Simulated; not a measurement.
## Electronic structure of C2H7GaO3 (SMILES C[O][Ga]([OH])[O]C) in real space

```
atom    x (Å)    y (Å)    z (Å)
   C   0.3481  -1.3584   1.3121
   O   1.3297  -0.7100   0.5427
  Ga   1.0372   0.5638  -0.6627
   O   2.4538   1.2404  -1.4778
   O  -0.5392   1.2204  -1.1244
   C  -1.7742   0.7933  -0.6062
   H   0.8219  -2.1902   1.8414
   H  -0.4653  -1.7706   0.7032
   H  -0.0939  -0.6925   2.0632
   H   3.2705   0.8388  -1.1721
   H  -2.5479   1.4780  -0.9650
   H  -2.0380  -0.2161  -0.9445
   H  -1.8026   0.8028   0.4900
```

Geometry: PBE0-D4/def2-TZVP.

All numbers below come from RKS PBE0-D4/def2-TZVPP.

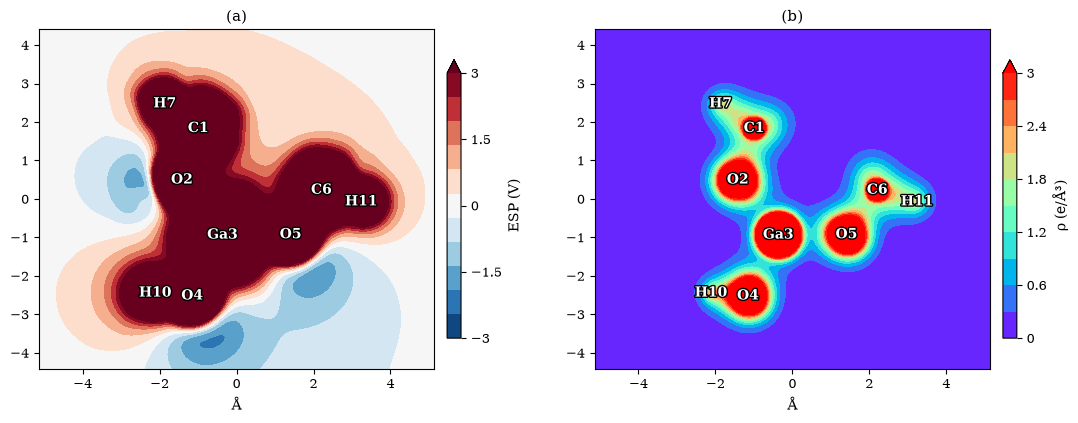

Figure 1. (a) molecular electrostatic potential; (b) total electron density on the plane of atoms Ga3, O4 and H10.

**Read the bonding off the picture.**

The plane passes through C, O, Ga and H nuclei.
C–O (1.41 Å): the density is about 2.1 e/Å³ at the midpoint, with its minimum of 1.8 e/Å³ about 0.5 Å from C.
Ga–O (1.77 Å): the density is about 0.96 e/Å³ at the midpoint.
O–H (0.96 Å): ρ at the midpoint is about 3.8 e/Å³.
C–H (1.09 Å): ρ at the midpoint is about 2 e/Å³.
In this plane, outside the dense part of the molecule, the potential is most negative (−2.0 V) near O4.

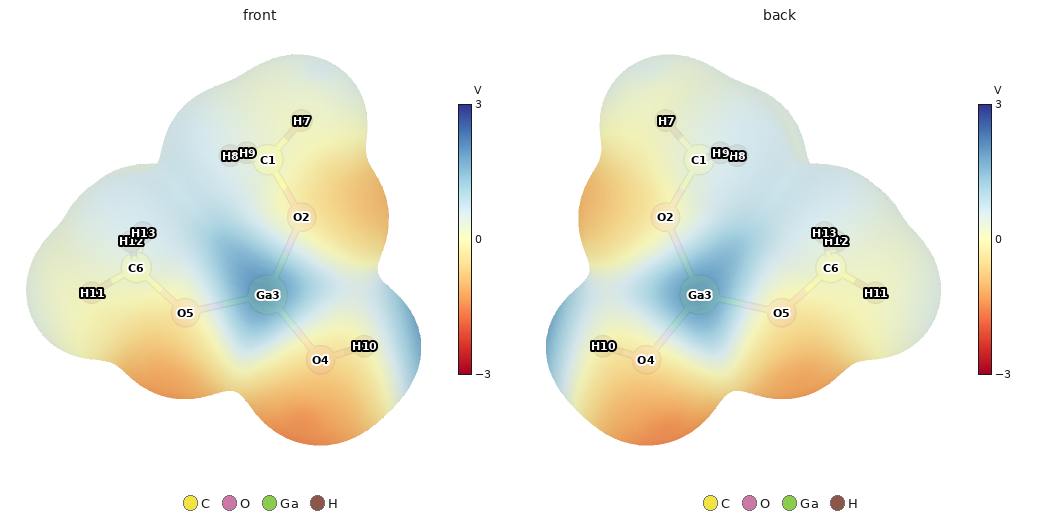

Figure 2. The electrostatic potential painted on the density surface at 0.001 e/bohr³, seen from the front and from behind; the colour scale runs from red (negative) to blue (positive).

**Where is the surface potential most negative and most positive?**

The most negative region (about −1.5 V) lies over O4, the most positive (about +2.0 V) over Ga3. O4 is a likely acceptor of a hydrogen bond.

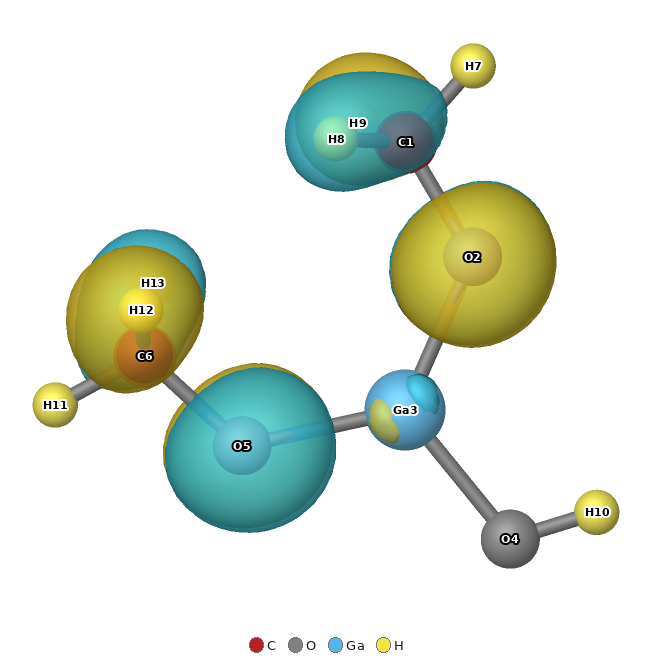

Figure 3. One frontier orbital at ±0.1 Å⁻³ᐟ² (yellow and cyan are the two phases), seen across its widest extent.

**Which orbital is it: HOMO or LUMO?**

The HOMO, at −7.93 eV. Its weight (Hirshfeld) is mainly on O5 (about 35 %), O2 (about 30 %), C6 (about 5 %) and C1 (about 5 %).

The PBE0-D4/def2-TZVPP single point behind this (13 atoms in its input) took 6 s (wall time) on 4 threads of Intel Xeon Platinum 8259CL. Launch command: `dft run in.yaml --threads 4 --pin off --events-out ev --progress --plain --max-ram 11315MiB`. The host was shared, and the program was a development build.
